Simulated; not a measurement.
# BeRuF6: one candidate of a structure search

The task: take a trial cell of BeRuF6 to zero force and stress.

Computed with an electronic-structure code (DFT PBE, scalar-relativistic, plane waves, PAW, unless a step's input says otherwise).

## Step 1: Starting point

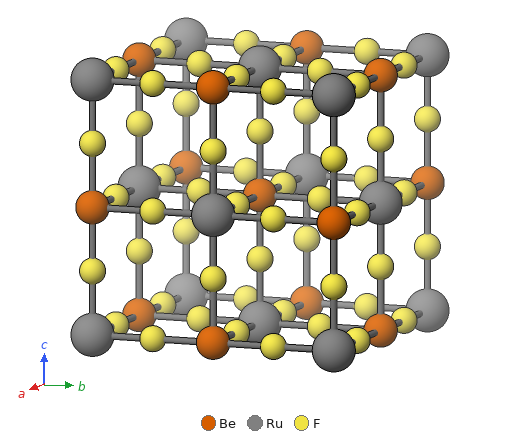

Start, viewed slightly off an axis; beryllium orange, ruthenium grey, fluorine yellow. Atoms on the faces are drawn again on the opposite ones. The cell drawn here is the conventional one.

Coordinates:

```
CELL_PARAMETERS angstrom
0.00000 3.51900 3.51900
3.51900 0.00000 3.51900
3.51900 3.51900 0.00000
ATOMIC_POSITIONS crystal
Be 0.50000 0.50000 0.50000
Ru 0.00000 0.00000 0.00000
F 0.75000 0.25000 0.25000
F 0.25000 0.75000 0.75000
F 0.25000 0.75000 0.25000
F 0.75000 0.25000 0.75000
F 0.25000 0.25000 0.75000
F 0.75000 0.75000 0.25000
```

A structure generator made this guess: ordered mixture on the cation sites of rhenium trioxide (Fm-3m, No. 225). Lengths come from tabulated atomic sizes and are only a guess.

## Step 2: Probe: one point on a coarse mesh

The input, input.yaml:

```yaml
crystal:
  lattice:
    - [0.0, 3.519, 3.519]
    - [3.519, 0.0, 3.519]
    - [3.519, 3.519, 0.0]
  atoms:
    - { symbol: Be, position: [0.5, 0.5, 0.5] }
    - { symbol: Ru, position: [0.0, 0.0, 0.0], spin: 1.0 }
    - { symbol: F, position: [0.75, 0.25, 0.25] }
    - { symbol: F, position: [0.25, 0.75, 0.75] }
    - { symbol: F, position: [0.25, 0.75, 0.25] }
    - { symbol: F, position: [0.75, 0.25, 0.75] }
    - { symbol: F, position: [0.25, 0.25, 0.75] }
    - { symbol: F, position: [0.75, 0.75, 0.25] }
basis:
  ecutwfc: 420
kpoints:
  mp_grid: { grid: [4, 4, 4] }
hamiltonian:
  xc: pbe
scf:
  occupations: { method: gaussian, width: 0.1 }
  lower_state_search: "off"
output:
  forces: true
  stress: true
  eigenvalues: true
  populations: true
magnetization:
  spin_polarized: true
```

The run is started by

```bash
> dft run input.yaml --threads 1 --pin off --max-ram 2048MiB --backend cpu --events-out ev --progress --plain --runs-dir out
```

Output, shortened:

```text
[...]
SCF converged after 11 iterations
Magnetization: 2.0000 μB (31.0000 up, 29.0000 down)
Absolute magnetization: 2.0434 μB (∫|ρ↑−ρ↓|, with the PAW one-centre terms)
Spin contamination: 0.0018 ħ² per cell (⟨S²⟩ above its minimum at these occupations)
Per-site moments (μB) at R_I (Å): [(-0.0023998247170258446, 0.72579375), (0.9640477074995771, 0.72579375), (0.08069715600043106, 0.72579375), (0.08069715600043109, 0.72579375), (0.08069715600043098, 0.72579375), (0.0806971560004309, 0.72579375), (0.08069715600043108, 0.72579375), [...]
Free energy (F): -10819.109119 eV
[...]
E sigma→0 (E₀):  -10819.096781 eV
Entropy (-TS):   -0.024675 eV (-3.084 meV/atom)
Fermi energy:    7.023460 eV
[...]
  atom   7  F      0.00000000     0.00000000     6.25697921
  atom   8  F      0.00000000    -0.00000000    -6.25697921
[...]
--- Stress (GPa, compression-positive) ---
       41.038959       0.000000       0.000000
       -0.000000      41.038959       0.000000
       -0.000000      -0.000000      41.038959
  P = ⅓ Tr σ = 41.0390 GPa (410.390 kbar)
--- Band table (eV; the first three rows and the last of 16) ---
[...]
--- Löwdin populations: 8 sites ---
  site symbol       q [e]    m [muB]
     0     Be      0.3827    -0.0023
     1     Ru     14.2681     1.3935
     2      F      7.4971     0.0959
     3      F      7.4971     0.0959
     4      F      7.4971     0.0959
     5      F      7.4971     0.0959
     6      F      7.4971     0.0959
     7      F      7.4971     0.0959
  spilling = 0.006105 (of n_electrons = 60.000000)
```

It took 4.6 s on 1 thread of Arm Neoverse V2, shared host; peak memory 0.35 GiB.

By site:

| atom | moment in the atom's sphere (μB) | Löwdin electrons |
| --- | --- | --- |
| Be1 | 0.00 | 0.38 |
| Ru2 | 0.96 | 14.27 |
| F3 | 0.08 | 7.50 |
| F4 | 0.08 | 7.50 |
| F5 | 0.08 | 7.50 |
| F6 | 0.08 | 7.50 |
| F7 | 0.08 | 7.50 |
| F8 | 0.08 | 7.50 |

The Löwdin counts miss 0.37 of the 60 electrons, which the atomic orbitals do not span, so they are no charges.

Read-out: pressure 41.0 GPa, largest force 6.26 eV/Å, gap on this mesh none (metal). A cheap, loose relaxation comes first.

## Step 3: Coarse relaxation

Changes to input.yaml since step 2:

```diff
@@ -30 +30,6 @@
   spin_polarized: true
+relax:
+  adjacent_minimum: "off"
+  f_tol: 0.04
+  max_steps: 70
+  cell: { stress_tol: 0.4 }
```

The run is started by

```bash
> dft run input.yaml --threads 1 --pin off --max-ram 2048MiB --backend cpu --events-out ev --progress --plain --runs-dir out
```

Output:

```text
Warning: RAYON_NUM_THREADS=1 ignored (pool sized by the plan → 1); use --threads N
Engine: dft, aarch64-unknown-linux-gnu
Pseudopotentials: kind: paw
Pseudopotential: Be, paw, valence charge 2, recommended cutoff 420 eV (normal), Be.paw
Pseudopotential: Ru, paw, valence charge 16, recommended cutoff 420 eV (normal), Ru.paw
Pseudopotential: F, paw, valence charge 7, recommended cutoff 420 eV (normal), F.paw
Functional definition: PBE
  parameter kappa = 0.804
  parameter beta = 0.06672455060314922
  exchange = pbe_x(kappa = kappa, mu = beta*pi^2/3)
  correlation = pbe_c(beta = beta)
Crystal: 8 atoms, lattice volume = 87.154 Å³
Basis set: ecut = 420 eV, 1687 PW (Γ), exchange–correlation on 72×72×72 points (8 copies of the dense FFT grid, shifted against one another)
Bands: 39, of which v1, the nominal top of the filled ones, is band 30 counted from 1 (29 counted from 0)
Symmetry: 48 space group operations
Space group: Fm-3m (ITA 225), of the structure as read, at distance tolerance 4.4e-5 Å
Magnetic group: BNS 225.116 (UNI 1618), of the structure as read, at distance tolerance 4.4e-5 Å
k-points: 8 of 64
Non-local potential: Be, projectors of the file, l = 0: 2, l = 1: 2, l = 2: 1
Non-local potential: Ru, projectors of the file, l = 0: 3, l = 1: 2, l = 2: 2, l = 3: 1
Non-local potential: F, projectors of the file, l = 0: 2, l = 1: 2, l = 2: 1
PAW form: soft (Blöchl's): semilocal exchange-correlation on the pseudo side does not see the compensation charge
PAW one-centre angular grid: Be, 110 points (default); XC on 64 Gauss nodes
PAW one-centre angular grid: Ru, 590 points (default); XC on 64 Gauss nodes
PAW one-centre angular grid: F, 110 points (default); XC on 64 Gauss nodes
Initial density: superposition of atomic densities (chi_scale 0.1, normalization cell, long waves kept (reshape's long-wave potential 0.06 eV rms))
Starting moments: Σ|m| = 1 μB on 1 of 8 sites
Initial wavefunctions: pseudopotential atomic-orbital guess
Functional: x = pbe(κ = 0.804, μ = 0.2195149727645171), c = pbe(β = 0.06672455060314922)
SCF iter   1: F=—  HF=-10820.969136 eV  |F-HF|=—  |Δ(HF+E_count)|=         —  Δρ=5.85e-2 (↑5.85e-2 ↓4.66e-2)  dr2=9.44e0  dr2_m=2.10e-1  M=1.589 μB ∫|m|=1.597 μB  β_m=1.00  ethr=3.10e-3  ⟨swp⟩=6.2  Hψ=2627  notcnv=0  defer=8
preconditioner: auto → Kerker (q_TF=auto, 2.564 Å⁻¹)  [metal: Δε(μ)=0.108 eV  Ē_g=18.000 eV  σ=0.100 eV  W_gap=0.47  n_scr=26 (ndim 8)  ℏωp=28.7 eV  f_vac=0.149  D(μ)=5.74/eV (n_scr^D=58)]
spin=Collinear: Kerker preconditioning applied to the charge; magnetization (m = ρ↑ − ρ↓) channel mixes plain (no charge-response kernel on spin).
SCF iter   2: F=—  HF=-10819.634156 eV  |F-HF|=—  |Δ(HF+E_count)|=    1.33e0  Δρ=4.11e-2 (↑4.11e-2 ↓2.15e-2)  dr2=3.12e0  dr2_m=1.26e-1  M=1.993 μB ∫|m|=2.012 μB  β_m=1.00  ethr=3.10e-3  ⟨swp⟩=2.0  Hψ=1141  notcnv=0  defer=54
preconditioner: auto → Resta (q_TF=auto, 2.564 Å⁻¹)  ε∞=3.5  [insulator: Δε(μ)=0.124 eV  Ē_g=18.160 eV  σ=0.100 eV  W_gap=0.62  n_scr=26 (ndim 8)  ℏωp=28.7 eV  f_vac=0.153  D(μ)=4.35/eV (n_scr^D=50)  ε∞_Penn≈3.5]
spin=Collinear: Resta preconditioning applied to the charge; magnetization (m = ρ↑ − ρ↓) channel mixes plain (no charge-response kernel on spin).
SCF iter   3: F=—  HF=-10819.024070 eV  |F-HF|=—  |Δ(HF+E_count)|=   6.10e-1  Δρ=1.29e-2 (↑1.29e-2 ↓1.08e-2)  dr2=3.55e-1  dr2_m=1.73e-2  M=2.000 μB ∫|m|=2.034 μB  β_m=1.00  ethr=3.10e-3  ⟨swp⟩=2.8  Hψ=1296  notcnv=0  defer=54
SCF iter   4: F=—  HF=-10819.058333 eV  |F-HF|=—  |Δ(HF+E_count)|=   3.43e-2  Δρ=6.11e-3 (↑6.11e-3 ↓5.61e-3)  dr2=7.09e-2  dr2_m=1.21e-3  M=2.000 μB ∫|m|=2.036 μB  β_m=1.00  ethr=5.92e-4  ⟨swp⟩=2.4  Hψ=1285  notcnv=0  defer=54
SCF iter   5: F=—  HF=-10819.088719 eV  |F-HF|=—  |Δ(HF+E_count)|=   3.04e-2  Δρ=1.74e-3 (↑1.74e-3 ↓1.53e-3)  dr2=8.19e-3  dr2_m=2.81e-5  M=2.000 μB ∫|m|=2.037 μB  β_m=0.30  ethr=1.18e-4  ⟨swp⟩=2.0  Hψ=1140  notcnv=0  defer=54
Mixer restart at iter 5: flushing history
spin-set hold released at iteration 5 (site moments contracting): the magnetisation degrees of freedom join the quasi-Newton model from the next iteration; the mixer history was flushed
SCF iter   6: F=—  HF=-10819.097609 eV  |F-HF|=—  |Δ(HF+E_count)|=   8.89e-3  Δρ=1.05e-3 (↑1.05e-3 ↓8.59e-4)  dr2=3.43e-3  dr2_m=3.30e-5  M=2.000 μB ∫|m|=2.038 μB  β_m=0.58  ethr=1.36e-5  ⟨swp⟩=1.4  Hψ=580  notcnv=0  defer=54
SCF iter   7: F=—  HF=-10819.108235 eV  |F-HF|=—  |Δ(HF+E_count)|=   1.06e-2  Δρ=5.11e-4 (↑4.65e-4 ↓5.11e-4)  dr2=7.78e-4  dr2_m=1.18e-5  M=2.000 μB ∫|m|=2.040 μB  β_m=0.60  ethr=5.71e-6  ⟨swp⟩=2.0  Hψ=1031  notcnv=0  defer=54
SCF iter   8: F=—  HF=-10819.108995 eV  |F-HF|=—  |Δ(HF+E_count)|=   7.60e-4  Δρ=1.48e-4 (↑1.25e-4 ↓1.48e-4)  dr2=1.07e-4  dr2_m=2.01e-6  M=2.000 μB ∫|m|=2.040 μB  β_m=0.80  ethr=1.30e-6  ⟨swp⟩=2.1  Hψ=952  notcnv=0  defer=54
SCF iter   9: F=—  HF=-10819.109138 eV  |F-HF|=—  |Δ(HF+E_count)|=   1.43e-4  Δρ=4.77e-5 (↑4.77e-5 ↓3.47e-5)  dr2=4.79e-6  dr2_m=1.01e-7  M=2.000 μB ∫|m|=2.041 μB  β_m=0.80  ethr=1.79e-7  ⟨swp⟩=2.0  Hψ=1020  notcnv=0  defer=54
SCF iter  10: F=—  HF=-10819.109119 eV  |F-HF|=—  |Δ(HF+E_count)|=   1.91e-5  Δρ=1.04e-5 (↑9.23e-6 ↓1.04e-5)  dr2=9.56e-8  dr2_m=4.26e-8  M=2.000 μB ∫|m|=2.041 μB  β_m=0.90  ethr=1.67e-10  ⟨swp⟩=9.9  Hψ=3421  notcnv=0
SCF iter  11: F=-10819.109119 eV  HF=-10819.109119 eV  |F-HF|=5.44e-9  |Δ(HF+E_count)|=   2.35e-7  Δρ=1.15e-6 (↑1.15e-6 ↓1.03e-6)  dr2=1.73e-9  dr2_m=2.95e-10  M=2.000 μB ∫|m|=2.041 μB  ethr=1.59e-10  ⟨swp⟩=3.0  Hψ=2346  notcnv=0
SCF 1 converged in 11 iterations: F = -10819.109119 eV  dr2 = 1.73e-9
relax step   1: F+E_penalty+E_count = -10819.10911912 eV  Δ(F+E_penalty+E_count) = +0.000e0 eV  max|allowed force component| = 6.257e0 eV/Å  Δτ_max = 0.0000 Å  P = +41.039 GPa  Ω = 87.154 Å³  (11 SCF iters, dr2 threshold 1.00e-7 eV, accepted)
[... from here on, the SCF cycles and remarks between the steps are left out ...]
relax step   2: F+E_penalty+E_count = -10821.57787285 eV  Δ(F+E_penalty+E_count) = -2.469e0 eV  max|allowed force component| = 1.393e0 eV/Å  Δτ_max = 0.0585 Å  P = +7.921 GPa  Ω = 95.844 Å³  energy of the carried Pulay correction = -4.136e-2 eV  (8 SCF iters, dr2 threshold 8.00e-7 eV, accepted)
relax step   3: F+E_penalty+E_count = -10821.73698996 eV  Δ(F+E_penalty+E_count) = -1.591e-1 eV  max|allowed force component| = 4.268e-1 eV/Å  Δτ_max = 0.0183 Å  P = +1.975 GPa  Ω = 98.047 Å³  energy of the carried Pulay correction = -5.122e-2 eV  (6 SCF iters, dr2 threshold 8.00e-7 eV, accepted)
relax step   4: F+E_penalty+E_count = -10821.75078898 eV  Δ(F+E_penalty+E_count) = -1.380e-2 eV  max|allowed force component| = 2.367e-3 eV/Å  Δτ_max = 0.0098 Å  P = -0.192 GPa  Ω = 98.852 Å³  energy of the carried Pulay correction = -5.477e-2 eV  (6 SCF iters, dr2 threshold 8.00e-7 eV, accepted)
relax step   5: F+E_penalty+E_count = -10821.88263145 eV  Δ(F+E_penalty+E_count) = -1.318e-1 eV  max|allowed force component| = 1.498e-3 eV/Å  Δτ_max = 0.0000 Å  P = +2.223 GPa  Ω = 98.852 Å³  stress off target by 2.22e0 GPa  SCF on the basis re-selected at this cell (its energy is not comparable with the rows above)  (7 SCF iters)
relax step   6: F+E_penalty+E_count = -10821.88790977 eV  Δ(F+E_penalty+E_count) = -5.278e-3 eV  max|allowed force component| = 2.392e-2 eV/Å  Δτ_max = 0.0022 Å  P = +0.688 GPa  Ω = 100.145 Å³  energy of the carried Pulay correction = -6.573e-3 eV  (6 SCF iters, dr2 threshold 8.00e-7 eV, accepted)
relax step   7: F+E_penalty+E_count = -10821.88588390 eV  Δ(F+E_penalty+E_count) = +2.026e-3 eV  max|allowed force component| = 1.371e-3 eV/Å  Δτ_max = 0.0021 Å  P = +0.022 GPa  Ω = 100.803 Å³  energy of the carried Pulay correction = -1.022e-2 eV  (6 SCF iters, dr2 threshold 8.00e-7 eV, accepted)
relax step   8: F+E_penalty+E_count = -10821.89762638 eV  Δ(F+E_penalty+E_count) = -1.174e-2 eV  max|allowed force component| = 1.528e-3 eV/Å  Δτ_max = 0.0000 Å  P = +0.087 GPa  Ω = 100.803 Å³  stress off target by 8.67e-2 GPa  SCF on the basis re-selected at this cell (its energy is not comparable with the rows above)  (5 SCF iters)
basis re-selected at this cell: Δ(F+E_penalty+E_count) = -1.174e-2 eV, ΔP = +0.064 GPa vs the last step (what re-selecting the basis moved, of the pressure what is left beyond the Pulay correction that the steps carried, after the strain that the cell walked since its last selection, with what the two solves' SCF thresholds leave and, on support functions, any second-order correction that the steps lacked; it is no measure of the basis error at this ecutwfc). This SCF's stress stands 8.67e-2 GPa from its target on what of the cell is left free (relax.cell.stress_tol is 4.00e-1 GPa) and its largest allowed force component is 1.53e-3 eV/Å (relax.f_tol is 4.00e-2 eV/Å): within both
SCF converged after 5 iterations
Magnetization: 2.0000 μB (31.0000 up, 29.0000 down)
Absolute magnetization: 2.0598 μB (∫|ρ↑−ρ↓|, with the PAW one-centre terms)
Spin contamination: 0.0030 ħ² per cell (⟨S²⟩ above its minimum at these occupations)
Per-site moments (μB) at R_I (Å): [(-0.002957919505012592, 0.7262392538978303), (1.1002333109899063, 0.7974818463462203), (0.07623220929102482, 0.7262392538978303), (0.0762322092910249, 0.7262392538978304), (0.07623220929102481, 0.7262392538978303), (0.07623220929102476, 0.7262392538978304), (0.07623220929102477, 0.7262392538978303), (0.0762322092910249, 0.7262392538978304)]
Free energy (F): -10821.897626 eV
Harris-Foulkes:  -10821.897626 eV  (|F-HF|=1.74e-7)
Internal energy: -10821.865406 eV  (E = F + TS)
E sigma→0 (E₀):  -10821.881516 eV
Entropy (-TS):   -0.032221 eV (-4.028 meV/atom)
Fermi energy:    3.912434 eV
--- Per-component energies (eV) ---
  E_band       = -650.745833
  E_kinetic    = 1759.670931
  E_local      = -6612.075736  (includes V_loc(G=0)·N_el)
  E_nonlocal   = 789.910563
  E_hartree    = 2446.759990
  E_xc         = -681.533161
  E_vxc        = -863.655859  (∫ρ·V_xc dr)
  E_paw        = -4723.013950  (= ΣΔE_a)
  E_vpaw       = -618.128064  (= ΣTr[D̂ρ^β])
  E_aug_tail   = 0.011897  (compensation charges beyond the density's cutoff)
  E_ewald      = -3801.595940
  E_smearing   = -0.032221  (= −TS)
  E_closure    = -0.000000  (closes the sum)
  Σ components = -10821.897626   (vs F -10821.897626, Δ=0.00e0)
--- Forces (eV/Å), atoms counted from 1 ---
  atom   1  Be     0.00000000    -0.00000000     0.00000000
  atom   2  Ru     0.00000000    -0.00000000     0.00000000
  atom   3  F     -0.00152758    -0.00000000    -0.00000000
  atom   4  F      0.00152758     0.00000000     0.00000000
  atom   5  F      0.00000000    -0.00152758     0.00000000
  atom   6  F     -0.00000000     0.00152758    -0.00000000
  atom   7  F      0.00000000     0.00000000    -0.00152758
  atom   8  F     -0.00000000    -0.00000000     0.00152758
  max |Σ_I F_I| component: 4.99e-18 eV/Å
--- Stress (GPa, compression-positive) ---
        0.086670      -0.000000      -0.000000
        0.000000       0.086670       0.000000
       -0.000000       0.000000       0.086670
  P = ⅓ Tr σ = 0.0867 GPa (0.867 kbar)
--- Band table (eV; the first three rows and the last of 16) ---
  k-point 0 ↑: bands = ["-71.1037", "-41.0927", "-41.0927", "-41.0927", "-20.3160", "-19.3672", "-19.3672", "-19.3672", "-19.3255", "-19.3255", "-4.6614", "-3.1950", "-3.1950", "-2.7771", "-2.7771", "-2.7771", "-2.6005", "-2.6005", "-2.6005", "0.1228", "0.1228", "0.1228", "0.1717", "0.1717", "0.1717", "0.9364", "0.9364", "0.9364", "2.5194", "2.5194", "2.5194", "6.2927", "6.2927", "9.2559", "13.6114", "15.1098", "15.1098", "15.1098", "15.1871"]
[... 3 lines left out ...]
--- Relaxed structure (6 steps of the walk, 6 accepted, 2 SCFs on fresh bases) ---
  F+E_penalty+E_count = -10821.89762638 eV   max|allowed force component| = 1.528e-3 eV/Å   (the final SCF, on the basis selected at the relaxed cell)
  cell:  # Å, volume = 100.8033 Å³
    - [-7.085752036703303e-34, 3.6938693339249715, 3.6938693339249715]
    - [3.6938693339249715, 4.04445185456875e-34, 3.6938693339249715]
    - [3.6938693339249715, 3.6938693339249715, 2.5636090540505938e-34]
  atoms:
    - { symbol: Be, position: [0.5, 0.5, 0.5] }
    - { symbol: Ru, position: [1.6714398368098488e-18, -1.771572177263888e-19, -6.855214077238546e-19] }
    - { symbol: F, position: [0.7383110838924231, 0.26168891610757694, 0.26168891610757694] }
    - { symbol: F, position: [0.26168891610757694, 0.7383110838924231, 0.7383110838924232] }
    - { symbol: F, position: [0.26168891610757694, 0.7383110838924231, 0.26168891610757694] }
    - { symbol: F, position: [0.7383110838924231, 0.26168891610757694, 0.7383110838924232] }
    - { symbol: F, position: [0.26168891610757694, 0.26168891610757694, 0.7383110838924231] }
    - { symbol: F, position: [0.7383110838924231, 0.7383110838924231, 0.26168891610757694] }
--- Löwdin populations: 8 sites ---
  site symbol       q [e]    m [muB]
     0     Be      0.3761    -0.0022
     1     Ru     14.2451     1.4341
     2      F      7.5082     0.0899
     3      F      7.5082     0.0899
     4      F      7.5082     0.0899
     5      F      7.5082     0.0899
     6      F      7.5082     0.0899
     7      F      7.5082     0.0899
  spilling = 0.005491 (of n_electrons = 60.000000)
```

Wall time 27 s (1 thread of Arm Neoverse V2, shared host); peak memory 0.38 GiB.

Relaxation path:

| step | energy from step 1 (eV/cell) | largest force component (eV/Å) | pressure (GPa) | volume (Å³) |
| --- | --- | --- | --- | --- |
| 1 | 0.0000 | 6.2570 | 41.04 | 87.15 |
| 2 | -2.4688 | 1.3930 | 7.92 | 95.84 |
| 3 | -2.6279 | 0.4268 | 1.97 | 98.05 |
| 4 | -2.6417 | 0.0024 | -0.19 | 98.85 |
| 5 | -2.7735 | 0.0015 | 2.22 | 98.85 |
| 6 | -2.7788 | 0.0239 | 0.69 | 100.15 |
| 7 | -2.7768 | 0.0014 | 0.02 | 100.80 |
| 8 | -2.7885 | 0.0015 | 0.09 | 100.80 |

Step 1 is the start. Steps 5, 8 each repeat the geometry before them on a plane-wave basis chosen anew, so the energy can jump there without any move. The walk judges its steps with a correction for the finite basis (Pulay term) that this column leaves out, so accepted steps can climb here and lower ones be refused.

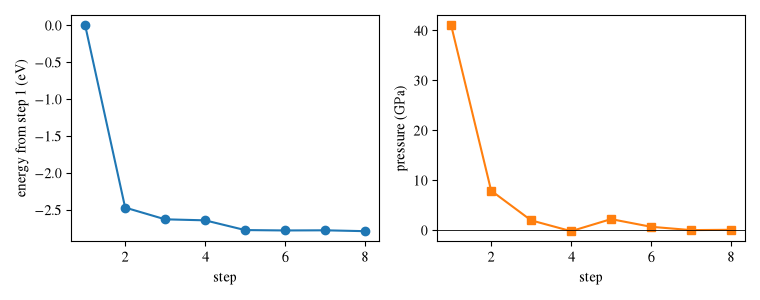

Energy and pressure along the relaxation.

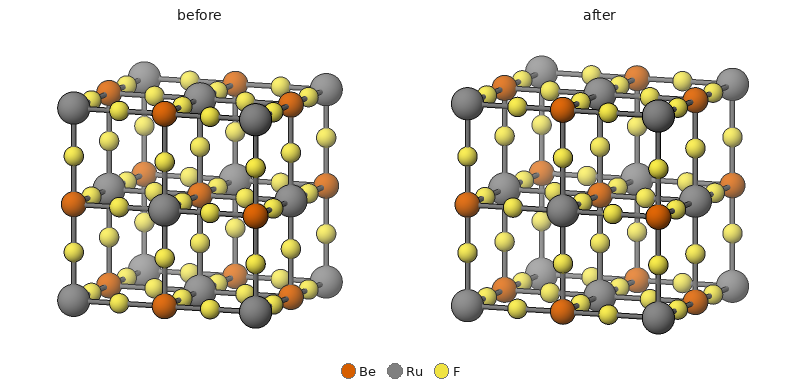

The structure before (left) and after (right) the relaxation, drawn at the same scale.

Lengths and angles in the start's conventional setting:

|  | before | after | change |
| --- | --- | --- | --- |
| a (Å) | 7.038 | 7.388 | +5.0 % |
| b (Å) | 7.038 | 7.388 | +5.0 % |
| c (Å) | 7.038 | 7.388 | +5.0 % |
| volume (Å³/atom) | 10.89 | 12.60 | +15.7 % |
| shortest distance (Å) | 1.760 | 1.761 | +0.1 % |
| space group (0.01 Å) | Fm-3m | Fm-3m | same |

The run keeps the 48 symmetry operations of the start, so it could not have lowered the symmetry.

Per atom:

| atom | moment in the atom's sphere (μB) | Löwdin electrons |
| --- | --- | --- |
| Be1 | 0.00 | 0.38 |
| Ru2 | 1.10 | 14.24 |
| F3 | 0.08 | 7.51 |
| F4 | 0.08 | 7.51 |
| F5 | 0.08 | 7.51 |
| F6 | 0.08 | 7.51 |
| F7 | 0.08 | 7.51 |
| F8 | 0.08 | 7.51 |

The Löwdin counts miss 0.33 of the 60 electrons, which the atomic orbitals do not span, so they are no charges.

(Continued in part 2 of 3.)
